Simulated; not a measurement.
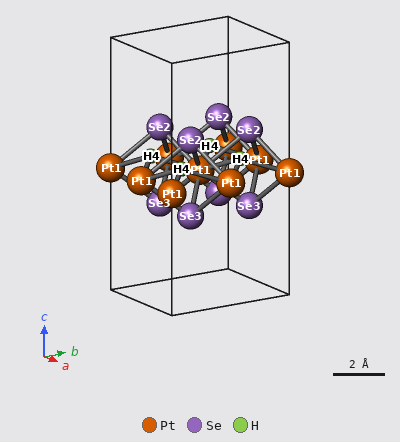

**Figure 1.** The structure as given in the input (ball-and-stick view of the 2 × 2 repeat of the cell, with the vacuum cut short, seen slightly off an axis; atoms are numbered from 1 in the order of the input).

## Geometry relaxation of PtHSe₂ (part 1 of 3)

System: PtHSe₂ (slab, 4 atoms in the cell).
Method: DFT PBE+D3(BJ), scalar-relativistic, plane waves, PAW, PAW set soft_1, spin-polarised.

The input holds or restrains some coordinates. Figures and captions count atoms from 1; the log counts them from 0 in places.

**What the program printed**
```
Engine: dft, x86_64-unknown-linux-gnu
Pseudopotentials: kind: paw
Pseudopotential: Pt, paw, valence charge 18, recommended cutoff 420 eV (normal), [file]
Pseudopotential: Se, paw, valence charge 16, recommended cutoff 420 eV (normal), [file]
Pseudopotential: H, paw, valence charge 1, recommended cutoff 420 eV (normal), [file]
Functional definition: PBE
  parameter kappa = 0.804
  parameter beta = 0.06672455060314922
  exchange = pbe_x(kappa = kappa, mu = beta*pi^2/3)
  correlation = pbe_c(beta = beta)
Crystal: 4 atoms, lattice volume = 203.887 Å³
Basis set: ecut = 420 eV, 3943 PW (Γ), exchange–correlation on 48×48×250 points (8 copies of the dense FFT grid, shifted against one another)
Bands: 32, of which v1, the nominal top of the filled ones, is band 26 counted from 1 (25 counted from 0)
Symmetry: 6 space group operations
k-points: 12 of 81 (time reversal used)
Non-local potential: Pt, projectors of the file, l = 0: 3, l = 1: 2, l = 2: 2, l = 3: 1
Non-local potential: Se, projectors of the file, l = 0: 2, l = 1: 2, l = 2: 3, l = 3: 1
Non-local potential: H, projectors of the file, l = 0: 2, l = 1: 1
PAW form: soft (Blöchl's): semilocal exchange-correlation on the pseudo side does not see the compensation charge
PAW one-centre angular grid: Pt, 590 points (default); XC on 64 Gauss nodes
PAW one-centre angular grid: Se, 590 points (default); XC on 64 Gauss nodes
PAW one-centre angular grid: H, 110 points (default); XC on 64 Gauss nodes
Initial density: superposition of atomic densities (neutral atoms: chi_scale 0, normalization atom)
Starting moments: Σ|m| = 1 μB on 1 of 4 sites
Initial wavefunctions: pseudopotential atomic-orbital guess
Functional: x = pbe(κ = 0.804, μ = 0.2195149727645171), c = pbe(β = 0.06672455060314922)
SCF iter   1: F=—  HF=-23477.901049 eV  |F-HF|=—  |Δ(HF+E_count)|=         —  Δρ=2.04e-2 (↑2.04e-2 ↓2.02e-2)  dr2=3.56e0  dr2_m=1.50e-1  M=0.227 μB ∫|m|=0.387 μB  β_m=0.30  ethr=3.10e-3  p=-0.000 e·Å  D=-2.47e-5 V/Å  ΔV_dip=0.00 eV  dr2_dipole=3.33e-2  V_vac-E_F(+/−)=4.36/4.36 eV  ⟨swp⟩=9.0  Hψ=3767  notcnv=0
efield: sawtooth ramp at fractional position 0.7775 (placed from the atoms, in the widest stretch of the axis that holds none; the zero of the levels goes with the place), width 0.0400; the density the first Hamiltonian is built on has a dipole p = -0.000 e·Å; the dipole correction subtracts the counter field D = -2.47e-5 V/Å, which shifts the + side's vacuum level by +0.00 eV against the − side's; the planar-averaged density in the ramp window peaks in size at 2.2e-5 e/Å³
preconditioner: auto → LDOS  [metal: Δε(μ)=0.042 eV  Ē_g=9.652 eV  σ=0.100 eV  W_gap=0.23  n_scr=42 (ndim 8)  ℏωp=12.5 eV  f_vac=0.655  D(μ)=3.56/eV (n_scr^D=10)]
spin=Collinear: LDOS preconditioning applied to the charge; magnetization (m = ρ↑ − ρ↓) channel mixes plain (no charge-response kernel on spin).
SCF iter   2: F=—  HF=-23477.923265 eV  |F-HF|=—  |Δ(HF+E_count)|=   2.22e-2  Δρ=1.63e-2 (↑1.52e-2 ↓1.63e-2)  dr2=2.26e0  dr2_m=1.08e-1  M=0.192 μB ∫|m|=0.306 μB  β_m=0.30  ethr=3.10e-3  p=0.003 e·Å  D=2.90e-3 V/Å  ΔV_dip=-0.05 eV  dr2_dipole=1.88e-2  V_vac-E_F(+/−)=4.34/4.40 eV  ⟨swp⟩=2.3  Hψ=1187  notcnv=0  defer=33  κ⁻¹=1.0e0(r=1)
SCF iter   3: F=—  HF=-23477.750131 eV  |F-HF|=—  |Δ(HF+E_count)|=   1.73e-1  Δρ=7.44e-3 (↑7.36e-3 ↓7.44e-3)  dr2=2.53e-1  dr2_m=7.54e-2  M=0.103 μB ∫|m|=0.255 μB  β_m=0.30  ethr=3.10e-3  p=0.015 e·Å  D=1.36e-2 V/Å  ΔV_dip=-0.25 eV  dr2_dipole=1.32e-4  V_vac-E_F(+/−)=4.34/4.59 eV  ⟨swp⟩=2.1  Hψ=1076  notcnv=0  defer=33  κ⁻¹=6.8e-3(r=2)
SCF iter   4: F=—  HF=-23477.800830 eV  |F-HF|=—  |Δ(HF+E_count)|=   5.07e-2  Δρ=6.09e-3 (↑5.32e-3 ↓6.09e-3)  dr2=8.93e-2  dr2_m=5.08e-2  M=0.081 μB ∫|m|=0.211 μB  β_m=0.30  ethr=4.96e-4  p=0.016 e·Å  D=1.45e-2 V/Å  ΔV_dip=-0.27 eV  dr2_dipole=2.81e-5  V_vac-E_F(+/−)=4.40/4.67 eV  ⟨swp⟩=2.1  Hψ=1287  notcnv=0  defer=41  κ⁻¹=6.3e-3(r=3)
SCF iter   5: F=—  HF=-23477.844045 eV  |F-HF|=—  |Δ(HF+E_count)|=   4.32e-2  Δρ=4.77e-3 (↑4.20e-3 ↓4.77e-3)  dr2=1.49e-2  dr2_m=3.46e-2  M=0.055 μB ∫|m|=0.178 μB  β_m=0.30  ethr=1.75e-4  p=0.019 e·Å  D=1.70e-2 V/Å  ΔV_dip=-0.31 eV  dr2_dipole=7.69e-4  V_vac-E_F(+/−)=4.45/4.76 eV  ⟨swp⟩=2.0  Hψ=1081  notcnv=0  defer=41  κ⁻¹=1.1e-3(r=4)
SCF iter   6: F=—  HF=-23477.876909 eV  |F-HF|=—  |Δ(HF+E_count)|=   3.29e-2  Δρ=3.76e-3 (↑3.37e-3 ↓3.76e-3)  dr2=3.38e-3  dr2_m=2.32e-2  M=0.035 μB ∫|m|=0.150 μB  β_m=0.30  ethr=2.92e-5  p=0.020 e·Å  D=1.78e-2 V/Å  ΔV_dip=-0.33 eV  dr2_dipole=3.10e-4  V_vac-E_F(+/−)=4.46/4.79 eV  ⟨swp⟩=2.1  Hψ=1099  notcnv=0  defer=41  κ⁻¹=3.6e-4(r=5)
SCF iter   7: F=—  HF=-23477.896828 eV  |F-HF|=—  |Δ(HF+E_count)|=   1.99e-2  Δρ=3.00e-3 (↑2.75e-3 ↓3.00e-3)  dr2=9.13e-4  dr2_m=1.53e-2  M=0.022 μB ∫|m|=0.127 μB  β_m=0.30  ethr=6.63e-6  p=0.020 e·Å  D=1.80e-2 V/Å  ΔV_dip=-0.33 eV  dr2_dipole=9.44e-5  V_vac-E_F(+/−)=4.47/4.80 eV  ⟨swp⟩=2.5  Hψ=1087  notcnv=0  defer=41  κ⁻¹=4.9e-5(r=6)
SCF iter   8: F=—  HF=-23477.909288 eV  |F-HF|=—  |Δ(HF+E_count)|=   1.25e-2  Δρ=2.40e-3 (↑2.25e-3 ↓2.40e-3)  dr2=1.66e-4  dr2_m=1.01e-2  M=0.014 μB ∫|m|=0.107 μB  β_m=0.34  ethr=1.79e-6  p=0.020 e·Å  D=1.80e-2 V/Å  ΔV_dip=-0.33 eV  dr2_dipole=5.34e-6  V_vac-E_F(+/−)=4.47/4.81 eV  ⟨swp⟩=3.0  Hψ=1174  notcnv=0  defer=43
Mixer restart at iter 8: flushing history
spin-set hold released at iteration 8 (site moments contracting): the magnetisation degrees of freedom join the quasi-Newton model from the next iteration; the mixer history was flushed
SCF iter   9: F=—  HF=-23477.917969 eV  |F-HF|=—  |Δ(HF+E_count)|=   8.68e-3  Δρ=1.90e-3 (↑1.76e-3 ↓1.90e-3)  dr2=1.21e-4  dr2_m=6.23e-3  M=0.007 μB ∫|m|=0.089 μB  β_m=0.59  ethr=3.25e-7  p=0.020 e·Å  D=1.80e-2 V/Å  ΔV_dip=-0.33 eV  dr2_dipole=2.59e-6  V_vac-E_F(+/−)=4.47/4.81 eV  ⟨swp⟩=3.0  Hψ=1288  notcnv=0  defer=42
density mixer auto → msr1: a metal under ldos (density of states about μ 1.12 of a free-electron gas's, 42 screened modes)
SCF iter  10: F=—  HF=-23477.931739 eV  |F-HF|=—  |Δ(HF+E_count)|=   1.38e-2  Δρ=2.59e-4 (↑2.59e-4 ↓2.24e-4)  dr2=8.36e-6  dr2_m=1.08e-4  M=-0.010 μB ∫|m|=0.024 μB  β_m=0.82  ethr=2.37e-7  p=0.020 e·Å  D=1.81e-2 V/Å  ΔV_dip=-0.34 eV  dr2_dipole=9.36e-9  V_vac-E_F(+/−)=4.48/4.81 eV  ⟨swp⟩=4.2  Hψ=1809  notcnv=0  defer=41
SCF iter  11: F=—  HF=-23477.931986 eV  |F-HF|=—  |Δ(HF+E_count)|=   2.46e-4  Δρ=8.81e-5 (↑7.47e-5 ↓8.81e-5)  dr2=3.48e-6  dr2_m=1.20e-5  M=-0.006 μB ∫|m|=0.010 μB  β_m=0.91  ethr=1.64e-8  p=0.020 e·Å  D=1.81e-2 V/Å  ΔV_dip=-0.34 eV  dr2_dipole=2.85e-7  V_vac-E_F(+/−)=4.48/4.81 eV  ⟨swp⟩=14.0  Hψ=4341  notcnv=0
SCF iter  12: F=—  HF=-23477.932012 eV  |F-HF|=—  |Δ(HF+E_count)|=   2.65e-5  Δρ=3.00e-5 (↑3.00e-5 ↓2.93e-5)  dr2=1.46e-6  dr2_m=1.41e-6  M=-0.002 μB ∫|m|=0.004 μB  β_m=0.96  ethr=6.82e-9  p=0.021 e·Å  D=1.82e-2 V/Å  ΔV_dip=-0.34 eV  dr2_dipole=2.94e-9  V_vac-E_F(+/−)=4.48/4.81 eV  ⟨swp⟩=8.2  Hψ=3186  notcnv=0
SCF iter  13: F=—  HF=-23477.932015 eV  |F-HF|=—  |Δ(HF+E_count)|=   3.03e-6  Δρ=1.19e-5 (↑1.19e-5 ↓1.12e-5)  dr2=7.79e-7  dr2_m=1.46e-7  M=-0.001 μB ∫|m|=0.001 μB  β_m=0.87  ethr=2.85e-9  p=0.021 e·Å  D=1.82e-2 V/Å  ΔV_dip=-0.34 eV  dr2_dipole=2.60e-9  V_vac-E_F(+/−)=4.48/4.81 eV  ⟨swp⟩=7.3  Hψ=3041  notcnv=0
SCF iter  14: F=—  HF=-23477.932015 eV  |F-HF|=—  |Δ(HF+E_count)|=   7.67e-8  Δρ=4.49e-6 (↑3.80e-6 ↓4.49e-6)  dr2=3.73e-8  dr2_m=2.64e-8  M=-0.000 μB ∫|m|=0.000 μB  β_m=0.90  ethr=1.53e-9  p=0.021 e·Å  D=1.82e-2 V/Å  ΔV_dip=-0.34 eV  dr2_dipole=1.11e-11  V_vac-E_F(+/−)=4.48/4.81 eV  ⟨swp⟩=7.0  Hψ=2685  notcnv=0
SCF iter  15: F=-23477.932015 eV  HF=-23477.932015 eV  |F-HF|=4.44e-10  |Δ(HF+E_count)|=   5.06e-8  Δρ=1.41e-6 (↑1.41e-6 ↓1.07e-6)  dr2=4.33e-9  dr2_m=2.12e-9  M=-0.000 μB ∫|m|=0.000 μB  ethr=7.32e-11  p=0.021 e·Å  D=1.82e-2 V/Å  ΔV_dip=-0.34 eV  dr2_dipole=2.85e-10  V_vac-E_F(+/−)=4.48/4.81 eV  ⟨swp⟩=4.2  Hψ=1881  notcnv=0
WARN: the starting moments were not kept: the SCF closed with an absolute magnetisation of 1.3e-4 μB, where they sum to 1 μB in size (1 site). That is at most 0.1 of that sum. Measured as dr2_m measures the in/out step, that magnetisation stands 2.6e-9 eV from none, at or under the dr2_threshold of 1.6e-5 eV: it is no larger than a step whose dr2_m would equal this threshold. The system may hold no moment; this SCF shows only that its start led to no more than that. To try another start: raise the starting moments (crystal.atoms[].spin, magnetization.per_species, magnetization.initial_magnetization, or on a non-collinear deck that types none of these the spinor_matrix: blocks that start its atoms; where the total moment is fixed, keep their sum and leave initial_magnetization as it is; typed ones take the place of any that the run laid by itself, positive ones on a crystal's lanthanoids without a Hubbard term where scf.initial_density.shell_occupations: [] is typed) or, if the notice of its spin-set hold's release reads "site moments contracting" or "site moments show no strong build", lengthen the hold (scf.mixing.spin_hold: { on: { confirm: 4 } }). Each may lead to a state that holds a moment. A second SCF, from the converged charge density, with the starting moments and any scf.initial_density.shell_occupations laid on it anew, would have followed, and was not run: the deck does not ask for one (magnetization.retry_lost_moments is false, the default). To let it run, set magnetization.retry_lost_moments: true and run the deck again, where that key's refused combinations let it; where memory then withholds it, that run's warning says so.
SCF 1 converged in 15 iterations: F = -23477.932015 eV  dr2 = 4.33e-9
  greatest PAW one-centre occupation: 1.000 electrons in one spin orbital (limit 2), on the Pt atom at site 0 (counted from 0), in its partial waves of l = 0
relax step   1: F+E_penalty+E_count = -23477.93201520 eV  Δ(F+E_penalty+E_count) = +0.000e0 eV  max|allowed force component| = 1.382e-1 eV/Å  Δτ_max = 0.0000 Å  (15 SCF iters, dr2 threshold 1.56e-5 eV, accepted)
Initial density: handed on by an earlier stage of this run
Starting moments: Σ|m| = 1 μB on 1 of 4 sites; this step starts from the density that it was given
Initial wavefunctions: those handed on with the density
iter 1 solved again at ethr=3.52e-5 eV; its pass at ethr=3.10e-3 eV (dr2=1.80e-2 eV) is discarded
SCF iter   1: F=—  HF=-23477.816064 eV  |F-HF|=—  |Δ(HF+E_count)|=         —  Δρ=4.85e-3 (↑4.67e-3 ↓4.85e-3)  dr2=1.68e-2  dr2_m=3.97e-2  M=-0.028 μB ∫|m|=0.100 μB  β_m=0.30  ethr=3.52e-5  p=0.021 e·Å  D=1.82e-2 V/Å  ΔV_dip=-0.34 eV  dr2_dipole=5.50e-4  V_vac-E_F(+/−)=4.44/4.77 eV  ⟨swp⟩=2.0  Hψ=2836  notcnv=0  defer=29
efield: sawtooth ramp at fractional position 0.7775 (handed on by an earlier solve), width 0.0400; the density the first Hamiltonian is built on has a dipole p = 0.021 e·Å; the dipole correction subtracts the counter field D = 1.82e-2 V/Å, which shifts the + side's vacuum level by -0.34 eV against the − side's; the planar-averaged density in the ramp window peaks in size at 1.9e-5 e/Å³
preconditioner: auto → LDOS  [metal: Δε(μ)=0.034 eV  Ē_g=9.742 eV  σ=0.100 eV  W_gap=0.19  n_scr=42 (ndim 8)  ℏωp=12.5 eV  f_vac=0.657  D(μ)=3.75/eV (n_scr^D=10)]
spin=Collinear: LDOS preconditioning applied to the charge; magnetization (m = ρ↑ − ρ↓) channel mixes plain (no charge-response kernel on spin).
SCF iter   2: F=—  HF=-23477.874286 eV  |F-HF|=—  |Δ(HF+E_count)|=   5.82e-2  Δρ=3.64e-3 (↑3.43e-3 ↓3.64e-3)  dr2=9.71e-3  dr2_m=2.21e-2  M=-0.026 μB ∫|m|=0.083 μB  β_m=0.65  ethr=3.30e-5  p=0.020 e·Å  D=1.79e-2 V/Å  ΔV_dip=-0.33 eV  dr2_dipole=3.55e-4  V_vac-E_F(+/−)=4.45/4.78 eV  ⟨swp⟩=2.0  Hψ=1091  notcnv=0  defer=29
density mixer auto → msr1: a metal under ldos (density of states about μ 1.14 of a free-electron gas's, 42 screened modes)
SCF iter   3: F=—  HF=-23477.954246 eV  |F-HF|=—  |Δ(HF+E_count)|=   8.00e-2  Δρ=3.89e-4 (↑3.89e-4 ↓3.78e-4)  dr2=8.75e-4  dr2_m=1.87e-4  M=-0.017 μB ∫|m|=0.026 μB  β_m=0.69  ethr=1.90e-5  p=0.019 e·Å  D=1.69e-2 V/Å  ΔV_dip=-0.31 eV  dr2_dipole=2.65e-5  V_vac-E_F(+/−)=4.47/4.78 eV  ⟨swp⟩=3.1  Hψ=1199  notcnv=0  defer=29
SCF iter   4: F=—  HF=-23477.954849 eV  |F-HF|=—  |Δ(HF+E_count)|=   6.02e-4  Δρ=2.38e-4 (↑1.24e-4 ↓2.38e-4)  dr2=2.43e-4  dr2_m=3.05e-5  M=-0.012 μB ∫|m|=0.015 μB  β_m=0.76  ethr=1.71e-6  p=0.019 e·Å  D=1.66e-2 V/Å  ΔV_dip=-0.31 eV  dr2_dipole=4.08e-6  V_vac-E_F(+/−)=4.48/4.79 eV  ⟨swp⟩=2.5  Hψ=1064  notcnv=0  defer=37
SCF iter   5: F=—  HF=-23477.954928 eV  |F-HF|=—  |Δ(HF+E_count)|=   7.99e-5  Δρ=9.27e-5 (↑6.05e-5 ↓9.27e-5)  dr2=7.53e-5  dr2_m=6.28e-6  M=-0.007 μB ∫|m|=0.008 μB  β_m=0.73  ethr=4.76e-7  p=0.019 e·Å  D=1.64e-2 V/Å  ΔV_dip=-0.30 eV  dr2_dipole=3.00e-7  V_vac-E_F(+/−)=4.48/4.79 eV  ⟨swp⟩=2.3  Hψ=1000  notcnv=0  defer=37
SCF iter   6: F=—  HF=-23477.954932 eV  |F-HF|=—  |Δ(HF+E_count)|=   4.01e-6  Δρ=3.73e-5 (↑3.01e-5 ↓3.73e-5)  dr2=3.53e-6  dr2_m=1.56e-6  M=-0.004 μB ∫|m|=0.004 μB  β_m=0.79  ethr=1.48e-7  p=0.018 e·Å  D=1.64e-2 V/Å  ΔV_dip=-0.30 eV  dr2_dipole=8.63e-9  V_vac-E_F(+/−)=4.49/4.79 eV  ⟨swp⟩=2.1  Hψ=1027  notcnv=0  defer=37
iter 7 did not close the SCF: its close was put off for a magnetic moment that had not settled (scf_convergence_deferred on its scf_iter line)
SCF iter   7: F=-23477.954937 eV  HF=-23477.954937 eV  |F-HF|=2.26e-7  |Δ(HF+E_count)|=   5.05e-6  Δρ=1.22e-5 (↑1.21e-5 ↓1.22e-5)  dr2=8.02e-7  dr2_m=2.25e-7  M=-0.002 μB ∫|m|=0.002 μB  β_m=0.83  ethr=2.34e-9  p=0.018 e·Å  D=1.63e-2 V/Å  ΔV_dip=-0.30 eV  dr2_dipole=5.78e-8  V_vac-E_F(+/−)=4.49/4.79 eV  ⟨swp⟩=12.2  Hψ=4028  notcnv=0
iter 8 did not close the SCF: its close was put off for a magnetic moment that had not settled (scf_convergence_deferred on its scf_iter line)
SCF iter   8: F=-23477.954938 eV  HF=-23477.954938 eV  |F-HF|=3.81e-9  |Δ(HF+E_count)|=   6.08e-7  Δρ=4.56e-6 (↑4.56e-6 ↓4.48e-6)  dr2=6.02e-8  dr2_m=3.25e-8  M=-0.001 μB ∫|m|=0.001 μB  β_m=0.89  ethr=1.57e-9  p=0.018 e·Å  D=1.64e-2 V/Å  ΔV_dip=-0.30 eV  dr2_dipole=7.05e-9  V_vac-E_F(+/−)=4.49/4.79 eV  ⟨swp⟩=5.6  Hψ=2982  notcnv=0
iter 9 did not close the SCF: its close was put off for a magnetic moment that had not settled (scf_convergence_deferred on its scf_iter line)
SCF iter   9: F=-23477.954938 eV  HF=-23477.954938 eV  |F-HF|=4.86e-9  |Δ(HF+E_count)|=   7.33e-8  Δρ=2.55e-6 (↑2.55e-6 ↓2.16e-6)  dr2=1.66e-8  dr2_m=8.09e-9  M=-0.000 μB ∫|m|=0.000 μB  β_m=0.90  ethr=1.18e-10  p=0.018 e·Å  D=1.64e-2 V/Å  ΔV_dip=-0.30 eV  dr2_dipole=9.02e-10  V_vac-E_F(+/−)=4.49/4.79 eV  ⟨swp⟩=3.7  Hψ=2669  notcnv=0
iter 10 did not close the SCF: its close was put off for a magnetic moment that had not settled (scf_convergence_deferred on its scf_iter line)
SCF iter  10: F=-23477.954938 eV  HF=-23477.954938 eV  |F-HF|=7.97e-9  |Δ(HF+E_count)|=   1.34e-8  Δρ=1.27e-6 (↑1.27e-6 ↓1.10e-6)  dr2=4.71e-9  dr2_m=2.10e-9  M=-0.000 μB ∫|m|=0.000 μB  β_m=0.93  ethr=3.26e-11  p=0.018 e·Å  D=1.64e-2 V/Å  ΔV_dip=-0.30 eV  dr2_dipole=3.72e-11  V_vac-E_F(+/−)=4.49/4.79 eV  ⟨swp⟩=2.4  Hψ=2448  notcnv=0
SCF iter  11: F=-23477.954938 eV  HF=-23477.954938 eV  |F-HF|=1.05e-9  |Δ(HF+E_count)|=   1.16e-8  Δρ=3.78e-7 (↑3.78e-7 ↓3.46e-7)  dr2=1.06e-9  dr2_m=1.32e-10  M=-0.000 μB ∫|m|=0.000 μB  ethr=9.23e-12  p=0.018 e·Å  D=1.64e-2 V/Å  ΔV_dip=-0.30 eV  dr2_dipole=9.98e-11  V_vac-E_F(+/−)=4.49/4.79 eV  ⟨swp⟩=2.6  Hψ=2509  notcnv=0
the starting moments were not kept: the SCF closed with an absolute magnetisation of 3.9e-5 μB, where they sum to 1 μB in size (1 site). That is at most 0.1 of that sum. Measured as dr2_m measures the in/out step, that magnetisation stands 2.1e-10 eV from none, at or under the dr2_threshold of 1.2e-6 eV: it is no larger than a step whose dr2_m would equal this threshold.
SCF 2 converged in 11 iterations: F = -23477.954938 eV  dr2 = 1.06e-9
[... from here on the iterations of each SCF are left out, up to the last one ...]
relax step   2: F+E_penalty+E_count = -23477.95493818 eV  Δ(F+E_penalty+E_count) = -2.292e-2 eV  max|allowed force component| = 1.402e-1 eV/Å  Δτ_max = 0.1625 Å  (11 SCF iters, dr2 threshold 1.19e-6 eV, accepted)
efield: sawtooth ramp at fractional position 0.7775 (handed on by an earlier solve), width 0.0400; the density the first Hamiltonian is built on has a dipole p = 0.018 e·Å; the dipole correction subtracts the counter field D = 1.64e-2 V/Å, which shifts the + side's vacuum level by -0.30 eV against the − side's; the planar-averaged density in the ramp window peaks in size at 2.2e-5 e/Å³
preconditioner: auto → LDOS  [metal: Δε(μ)=0.006 eV  Ē_g=9.780 eV  σ=0.100 eV  W_gap=0.03  n_scr=42 (ndim 8)  ℏωp=12.5 eV  f_vac=0.657  D(μ)=3.99/eV (n_scr^D=10)]
spin=Collinear: LDOS preconditioning applied to the charge; magnetization (m = ρ↑ − ρ↓) channel mixes plain (no charge-response kernel on spin).
density mixer auto → msr1: a metal under ldos (density of states about μ 1.16 of a free-electron gas's, 42 screened modes)
the starting moments were not kept: the SCF closed with an absolute magnetisation of 2.5e-5 μB, where they sum to 1 μB in size (1 site). That is at most 0.1 of that sum. Measured as dr2_m measures the in/out step, that magnetisation stands 6.7e-11 eV from none, at or under the dr2_threshold of 1.2e-6 eV: it is no larger than a step whose dr2_m would equal this threshold.
SCF 3 converged in 10 iterations: F = -23477.980363 eV  dr2 = 3.97e-9
```

Timing: a run of the PBE+D3(BJ) relaxation behind this (4 atoms in its input) took 43 s of wall time on 2 threads of Arm Neoverse V2, with a peak memory of 0.5 GiB. Launch command: `dft run input.yaml --threads 2 --pin off --max-ram 6144MiB --backend cpu --events-out ev --progress --plain --runs-dir out`. The host was shared, and the program was a development build.
